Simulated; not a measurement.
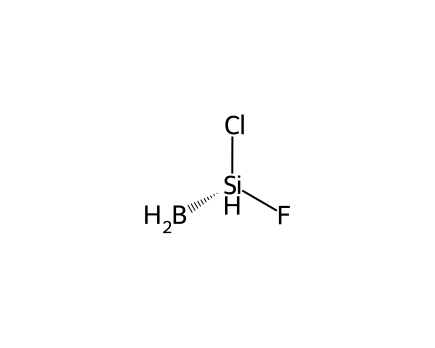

Skeletal drawing of a molecule.

Question: Give its SMILES.

Answer: B[Si@@H](F)Cl

Question: What is the molecular formula?

Answer: BClFH3Si.

Question: An optimisation with PBE0-D4/def2-TZVP gave a structure of which point group?

Answer: C1.

The parts below concern this one geometry. Atoms keep their numbers from picture to picture. The computed structure is the end point of a PBE0-D4/def2-TZVP optimisation.

## Vibrations

Harmonic vibrations computed with RKS PBE0-D4/def2-TZVP at a stationary point of the same level.

Question: How many vibrational modes are there, and where do they lie?

Answer: 15 modes: 111, 177, 232, 251, 532, 599, 671, 758, 840, 905, 914, 1161, 2247, 2602, 2696 cm⁻¹.

## Dipole moment

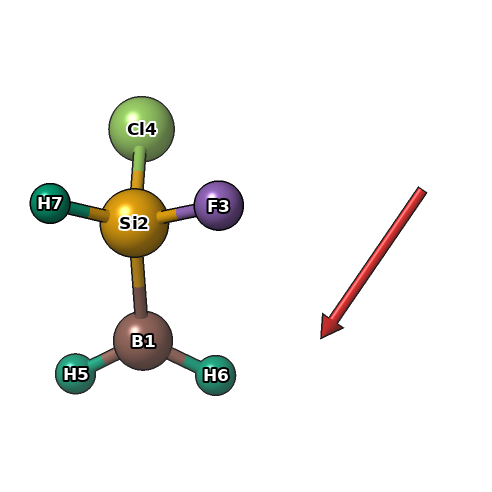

The arrow beside the molecule shows the direction of the dipole moment, from the negative to the positive end (its length means nothing). Properties computed with RKS PBE0-D4/def2-TZVP.

Question: How large is the dipole moment?

Answer: 1.68 D; it points from the side of Cl4 to the side of H5 (the outermost atoms at the two ends).

## Charges

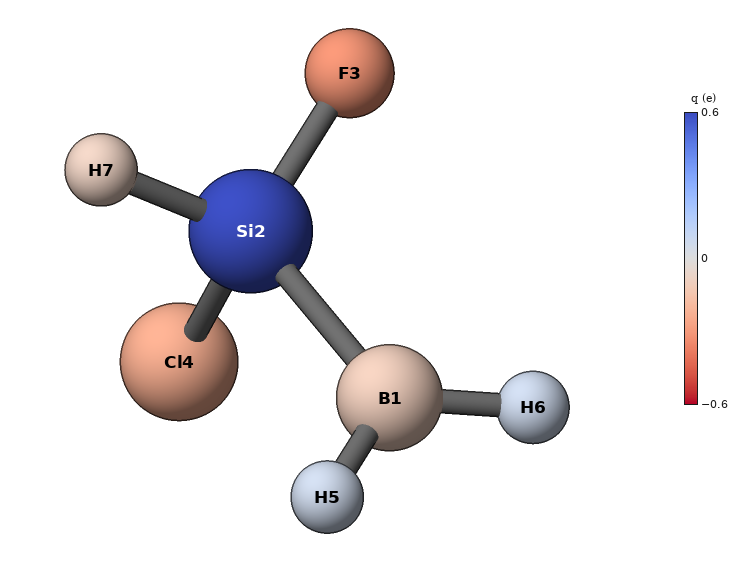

Atoms are coloured by their Mulliken charges. Properties computed with RKS B3LYP-D4/def2-TZVPP.

Question: Which atom carries the highest charge (most positive or least negative)?

Answer: Si2 (0.59 e).

Question: And the lowest?

Answer: F3 (−0.31 e).

Give the Mulliken charges atom by atom.

```csv
atom,value (e)
B1,−0.10
Si2,0.59
F3,−0.31
Cl4,−0.23
H5,0.06
H6,0.07
H7,−0.08
```

Mulliken values depend strongly on the basis set and can even reverse the polarity of a bond.

Wall-clock times with 7 atoms in the input: B3LYP-D4/def2-TZVPP single point, 3.5 s; PBE0-D4/def2-TZVP relaxation, 37 s; PBE0-D4/def2-TZVP vibrational analysis, 67 s. They ran on 2 threads of Arm Neoverse V2. Launch command: `dft run in.yaml --threads 2 --pin off --events-out ev --progress --plain --max-ram 4352MiB`. The times give a sense of scale, and aren't a controlled comparison. The hosts were shared, so the times are rough. The program was a development build.
